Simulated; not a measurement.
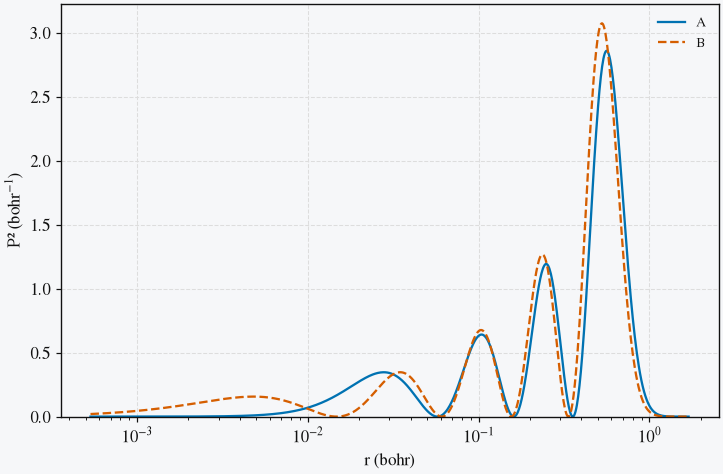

Pu⁴⁵⁺ (Z = 94, 49 electrons) in the configuration [Kr] 4d10 5s2 5p1 (high spin). Method: scalar-relativistic Kohn-Sham, PBE, spin-polarised, spherical densities, point nucleus; computed with the in-house radial solver.

```
Z 94
configuration [Kr] 4d10 5s2 5p1 6s0 4f0
relativity scalar-relativistic
functional pbe,pbe
spin polarised
nucleus point
c 137.035999084
```

The plot shows the radial probability densities P² of 5p up and 5s up.

### Which curve belongs to which orbital?

A is 5p up; B is 5s up. 5s up: outer maximum at 0.527 bohr, ⟨r⟩ = 0.519 bohr, 4 nodes, eigenvalue −1822 eV; 5p up: outer maximum at 0.562 bohr, ⟨r⟩ = 0.551 bohr, 3 nodes, eigenvalue −1653 eV.

Cost: the run behind this needed 0.24 s of wall time on one thread (processor not recorded).
